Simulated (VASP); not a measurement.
# Band-edge properties of CdBr2, part 8 of 8

The runs below take CdBr2 at its given cell and follow the band edges through several levels. The cell is generated by rule, not measured, and may not be a known phase.

VASP 6.6.1, plane waves and PAW; the level of theory is named at each step.

So far. Step 16 (Bands of the strained cell, strain along x 0.5 %): On this path the gap is indirect, 0.23 eV, with the valence top at X and the conduction bottom at Γ. The least direct gap is 1.10 eV.

The structure was built from a prototype and need not be the compound's stable phase.

### Step 19. Bands with HSE06

This step: HSE06; plane waves and PAW (Cd, Br); invented cell (VASP 6.6.1).

A quarter of screened exact exchange corrects much of the semilocal gap error; its cost forces a coarser mesh.

The input, INCAR:

```
SYSTEM = CdBr2
PREC = Accurate
ENCUT = 400
EDIFF = 1E-06
NELM = 100
ISMEAR = 0
SIGMA = 0.02
LREAL = .FALSE.
ALGO = Normal
LHFCALC = .TRUE.
AEXX = 0.25
GGA = PE
HFSCREEN = 0.2
LASPH = .TRUE.
NBANDS = 19
PRECFOCK = Fast
LORBIT = 11
LWAVE = .FALSE.
LCHARG = .FALSE.
KPAR = 4
ISIF = 2
```

The input, POSCAR:

```
CdBr2
1.0
    0.0000000000      3.4945900000      3.4945900000
    3.4945900000      0.0000000000      3.4945900000
    3.4945900000      3.4945900000      0.0000000000
Cd Br
1 2
Direct
    0.0000000000      0.0000000000      0.0000000000
    0.2500000000      0.2500000000      0.2500000000
    0.7500000000      0.7500000000      0.7500000000
```

The input, KPOINTS:

```
Automatic mesh
0
Gamma
4 4 4
0 0 0
```

The input, KPOINTS_OPT:

```
Line mode
8
Line-mode
Reciprocal
  0.00000000   0.00000000   0.00000000 GAMMA
  0.50000000   0.00000000   0.50000000 X

  0.50000000   0.00000000   0.50000000 X
  0.50000000   0.25000000   0.75000000 W

  0.50000000   0.25000000   0.75000000 W
  0.37500000   0.37500000   0.75000000 K

  0.37500000   0.37500000   0.75000000 K
  0.00000000   0.00000000   0.00000000 GAMMA

  0.00000000   0.00000000   0.00000000 GAMMA
  0.50000000   0.50000000   0.50000000 L

  0.50000000   0.50000000   0.50000000 L
  0.62500000   0.25000000   0.62500000 U

  0.62500000   0.25000000   0.62500000 U
  0.50000000   0.25000000   0.75000000 W

  0.50000000   0.25000000   0.75000000 W
  0.50000000   0.50000000   0.50000000 L

  0.50000000   0.50000000   0.50000000 L
  0.37500000   0.37500000   0.75000000 K

  0.62500000   0.25000000   0.62500000 U
  0.50000000   0.00000000   0.50000000 X
```

The projector-augmented-wave data sets are Cd and Br (PBE family, release 64).

The WAVECAR or CHGCAR of an earlier step is read.

Started as:

```sh
$ mpirun -np 4 vasp_std
```

The log of the run:

```text
[banner, memory and clock lines left out]
running    4 mpi-ranks, on    1 nodes
 distrk:  each k-point on    1 cores,    4 groups
 distr:  one band on    1 cores,    1 groups

 POSCAR found type information on POSCAR CdBr
 POSCAR found :  2 types and       3 ions
 LDA part: xc-table for (Slater+PW92), standard interpolation
 found WAVECAR, reading the header
 POSCAR, INCAR and KPOINTS ok, starting setup
 FFT: planning ... GRIDC
 FFT: planning ... GRID_SOFT
 FFT: planning ... GRID
 reading WAVECAR
 the WAVECAR file was read successfully
 initial charge from wavefunction
 entering main loop
       N       E                     dE             d eps       ncg     rms          rms(c)
DAV:   1    -0.756598927104E+01   -0.75660E+01   -0.57077E-01   304   0.501E+00    0.144E+00
DAV:   2    -0.757289192000E+01   -0.69026E-02   -0.31062E-02   319   0.154E+00    0.991E-01
DAV:   3    -0.756897281496E+01    0.39191E-02   -0.36701E-03   319   0.511E-01    0.582E-01
DAV:   4    -0.756815263227E+01    0.82018E-03   -0.11818E-03   322   0.264E-01    0.347E-01
DAV:   5    -0.756798813040E+01    0.16450E-03   -0.22757E-04   325   0.117E-01    0.209E-01
DAV:   6    -0.756793208947E+01    0.56041E-04   -0.36504E-05   319   0.516E-02    0.124E-01
DAV:   7    -0.756791206363E+01    0.20026E-04   -0.12340E-05   335   0.284E-02    0.730E-02
DAV:   8    -0.756790565058E+01    0.64130E-05   -0.44415E-06   333   0.165E-02    0.430E-02
DAV:   9    -0.756790368034E+01    0.19702E-05   -0.14712E-06   255   0.971E-03    0.255E-02
DAV:  10    -0.756790306981E+01    0.61053E-06   -0.55498E-07   166   0.617E-03
   1 F= -.75679031E+01 E0= -.75679031E+01  d E =-.708579E-35
 Start KPOINTS_OPT (optional k-point list driver)
k-point batch [1-8\80]
       N       E                     dE             ncg
DAV:   1     0.150200323770E+03   -0.27694E+04      304
DAV:   2    -0.124900113797E+04   -0.13992E+04      335
DAV:   3    -0.137560410357E+04   -0.12660E+03      334
DAV:   4    -0.137813062617E+04   -0.25265E+01      364
DAV:   5    -0.137815059710E+04   -0.19971E-01      358
DAV:   6    -0.137815074536E+04   -0.14826E-03      345
DAV:   7    -0.137815074674E+04   -0.13752E-05      305
DAV:   8    -0.137815074678E+04   -0.39247E-07      246
[...]
k-point batch [73-80\80]
       N       E                     dE             ncg
DAV:   1     0.167346765969E+03   -0.52361E+04      304
DAV:   2    -0.125951232561E+04   -0.14269E+04      374
DAV:   3    -0.139165164794E+04   -0.13214E+03      340
DAV:   4    -0.139404023291E+04   -0.23886E+01      355
DAV:   5    -0.139406020729E+04   -0.19974E-01      399
DAV:   6    -0.139406037004E+04   -0.16275E-03      344
DAV:   7    -0.139406037128E+04   -0.12385E-05      312
DAV:   8    -0.139406037133E+04   -0.54131E-07      288
```

Wall time 16 min (4 MPI ranks of AMD EPYC 7R43, shared host); peak memory 1 GiB.

Parts of OUTCAR (step 19):

```text
   k-points           NKPTS =      8   k-points in BZ     NKDIM =     64   number of bands    NBANDS=     19

   NELECT =      26.0000    total number of electrons

  exchange ACFDT corr.  =         0.00000000  see jH, gK, PRB 81, 115126

 E-fermi :   0.1813

 k-point     1 :       0.0000    0.0000    0.0000
  band No.  band energies     occupation
    ...
      9      -2.2977      2.00000
     10      -2.2977      2.00000
     11      -0.9412      2.00000
     12      -0.9412      2.00000
     13      -0.9412      2.00000
     14       1.3546      0.00000
     15       5.8340      0.00000
     16       5.8340      0.00000
     17       5.8340      0.00000
     18       9.2698      0.00000
    ...

  Total       -0.5609367     -0.5609367     -0.5609367      0.0000000     -0.0000000     -0.0000000
  in kB      -10.5294523    -10.5294523    -10.5294523      0.0000000     -0.0000000     -0.0000000
  external PRESSURE =     -10.5294523 kB  Pullay stress =       0.0000000 kB

 POSITION                                       TOTAL-FORCE (eV/Angst)
 -----------------------------------------------------------------------------------
      0.00000      0.00000      0.00000         0.000000     -0.000000      0.000000
      1.74730      1.74730      1.74730        -0.000000      0.000000     -0.000000
      5.24188      5.24188      5.24188        -0.000000     -0.000000     -0.000000
 -----------------------------------------------------------------------------------
    total drift:                                0.000184      0.000303      0.000281

  FREE ENERGIE OF THE ION-ELECTRON SYSTEM (eV)
  ---------------------------------------------------
  free  energy   TOTEN  =        -7.5679030698 eV

  energy  without entropy=       -7.5679030698  energy(sigma->0) =       -7.56790307

[... 7 parts as in an earlier step ...]

[... 9 further parts left out ...]
```

The k-mesh is coarse for exact exchange; levels may shift by about 0.1 eV on a finer one. The PAW data sets were made with PBE, which is usual practice but a small mismatch for other functionals.

This step gave:

```
SCF cycles                        : 10
free energy (TOTEN)               : -7.568 eV
Fermi energy                      : 0.1813 eV
pressure                          : -1.053 GPa
least gap on mesh and path        : 1.344 eV
least direct gap on mesh and path : 2.296 eV
valence top at k                  : 0.5, 0, 0.5
```

The electronic bands at the labelled points (eV, zero at the valence-band top; v1 is the highest filled band, c1 the lowest empty one):

```csv
point,v4,v3,v2,v1,c1,c2,c3,c4
Γ,-2.31,-0.95,-0.95,-0.95,1.34,5.82,5.82,5.82
X,-3.62,-0.19,-0.19,0.00,2.94,6.28,9.09,9.79
W,-2.17,-2.17,-0.16,-0.03,3.60,7.44,8.07,8.07
K,-3.31,-1.01,-0.61,-0.07,3.48,7.50,8.05,8.95
Γ,-2.31,-0.95,-0.95,-0.95,1.34,5.82,5.82,5.82
L,-2.31,-2.31,-1.66,-1.66,4.07,8.03,8.06,8.06
U,-3.31,-1.01,-0.61,-0.07,3.48,7.50,8.05,8.95
W,-2.17,-2.17,-0.16,-0.03,3.60,7.44,8.07,8.07
L,-2.31,-2.31,-1.66,-1.66,4.07,8.03,8.06,8.06
K,-3.31,-1.01,-0.61,-0.07,3.48,7.50,8.05,8.95
jump to U,-3.31,-1.01,-0.61,-0.07,3.48,7.50,8.05,8.95
X,-3.62,-0.19,-0.19,0.00,2.94,6.28,9.09,9.79
```

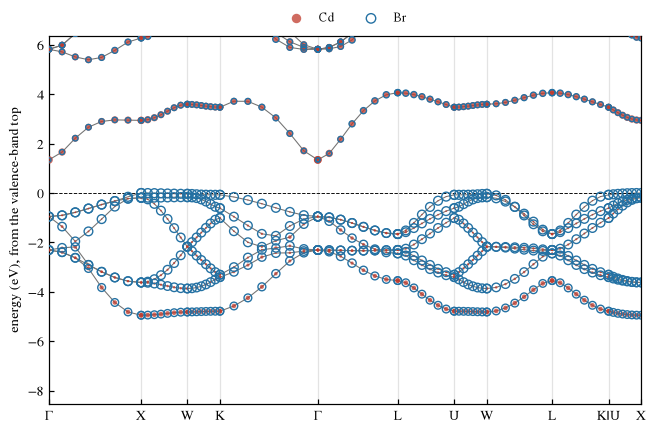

Electronic bands along the path; dots are coloured as in the legend, and their area grows with the weight.

### Step 20. Results

```json
{
 "gap, PBE": "0.250 eV",
 "gap with spin-orbit coupling": "0.230 eV",
 "gap, HSE06 without spin-orbit coupling": "1.34 eV",
 "electron masses, over edge bands and x, y, z, with spin-orbit coupling": "0.11 to 0.11 electron masses",
 "hole masses, over edge bands and x, y, z, with spin-orbit coupling": "0.43 to 1.9 electron masses",
 "mean electronic dielectric constant": "6.00"
}
```

In this Fm-3m structure, which need not be the stable phase, the PBE gap is 0.25 eV and indirect; the smallest direct gap is 1.14 eV. Spin-orbit coupling changes the gap by -0.02 eV. HSE06, on a coarser mesh, gives 1.34 eV, 1.09 eV more. The two step lengths give masses within 20 % of each other; the spread may come from bands that bend away from a parabola or from noise in the tiny energy differences of the short step. Stretching all axes by 0.5 % moves the gap by -34 meV. Where a small direct gap sets a mass, a semilocal functional that makes the gap too small makes the mass too light; phonons, excitons and temperature are left out.

[Lines on the potential files, build, host, timing and source positions are cut from VASP's logs without a mark.]

[Logs are printed without paths, hosts, clocks, repeated set-up lines and the standing remarks that a program may print on its own settings, such as how far it seeks lower states.]

[Hosts, paths, dates, database ids (printed as entryN), source tags and the programs' standing remarks are cut or masked in the printed files.]

[In band tables of VASP the shares of atoms and orbitals are scaled to a sum of 1 inside the atoms' spheres.]
